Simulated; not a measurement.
H₂OPSi (SMILES O[SiH]=[P]) (doublet)

Input file:

```
crystal:
  periodic: [false, false, false]
  atoms:
    - symbol: O
      position_ang: [-0.953729, 0.604793, 1.032328]
    - symbol: P
      position_ang: [1.749420, 0.394903, -0.858962]
    - symbol: Si
      position_ang: [-0.033984, -0.257581, -0.027353]
    - symbol: H
      position_ang: [-1.769654, 0.226881, 1.370518]
    - symbol: H
      position_ang: [-0.658455, -1.575926, -0.309659]
basis:
  gaussian: {orbitals: def2-TZVPD}
total_charge: 0
magnetization: {spin_polarized: true, initial_magnetization: 1}
hamiltonian: {xc: {name: PBE0}}
output: {forces: true, orbitals: {seedname: orbitals}}
```

Launched as:

```sh
dft run input.yaml --threads 2 --pin off --max-ram 4350MiB --events-out events.jsonl --progress --plain --runs-dir runs
```

Geometry: B3LYP-D3(BJ)/6-311G**.

Theory: isolated molecule in a Gaussian basis; Kohn-Sham density functional theory, functional PBE0.

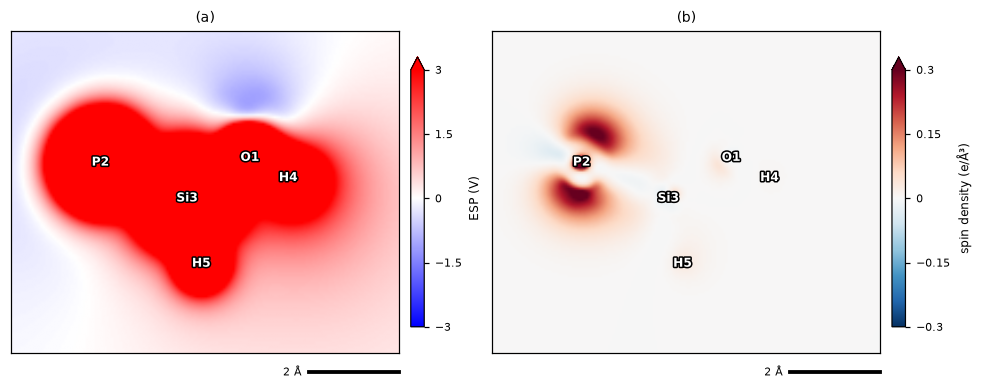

Figure 1. (a) electrostatic potential; (b) spin density (α minus β) on the molecular plane.

Read the bonding off the picture.

- The plane passes through O, P, Si and H nuclei.
- The unpaired spin (1 electron) lies mostly on P2 (about 0.9) and Si3 (about 0.1), in electrons by Hirshfeld's partition.
- In this plane, outside the dense part of the molecule, the potential is most negative (−1.1 V) near O1.

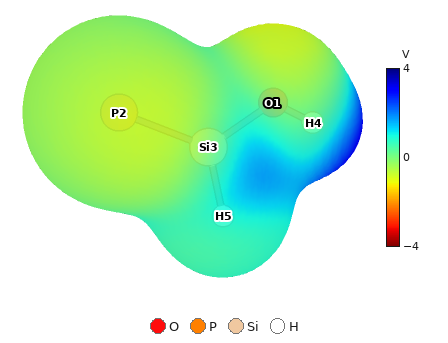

Figure 2. The electrostatic potential painted on the density surface at 0.002 e/bohr³, seen at a tilt; red is negative and blue positive.

Which sites attract a positive test charge, and which a negative one?

A positive charge is drawn to the negative regions and a negative charge to the positive ones. The most negative region (about −0.9 V) lies over O1, the most positive (about +3.2 V) over H4.

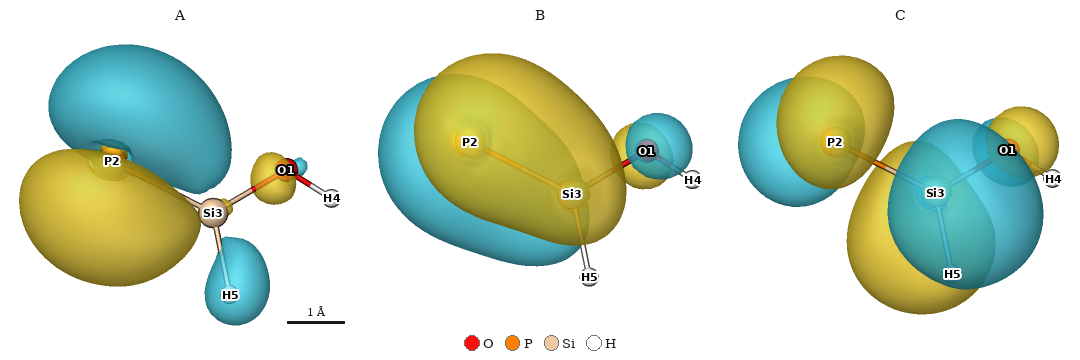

Figure 3. Three frontier orbitals at ±0.08 Å⁻³ᐟ² (yellow and cyan are the two phases), in no order.

Order the three orbitals by energy and name them. All are α orbitals.

A is the HOMO−1 (α) (−7.12 eV). Its weight (Hirshfeld) is mainly on P2 (about 80 %) and Si3 (about 15 %); it is symmetric in the molecular plane (an in-plane orbital: σ, lone-pair or in-plane π type); largely a lone pair of P2. B is the HOMO (α) (−6.63 eV). Its weight (Hirshfeld) is mainly on P2 (about 70 %) and Si3 (about 25 %); it changes sign across the molecular plane (π type); π-bonding across P2–Si3. C is the LUMO (α) (−1.49 eV). It lies mainly on Si3 (about 55 %), P2 (about 30 %), O1 (about 5 %) and H5 (about 5 %); it changes sign across the molecular plane (π type); π-antibonding (a node) across P2–Si3.

What is the gap between the highest occupied and lowest empty α orbitals?

5.14 eV between the orbital energies.

The run behind this (5 atoms in its input) took 6 s of wall time on 2 threads of Intel Xeon at 2.7 GHz. The host was shared, so the time is rough. The program was a development build.
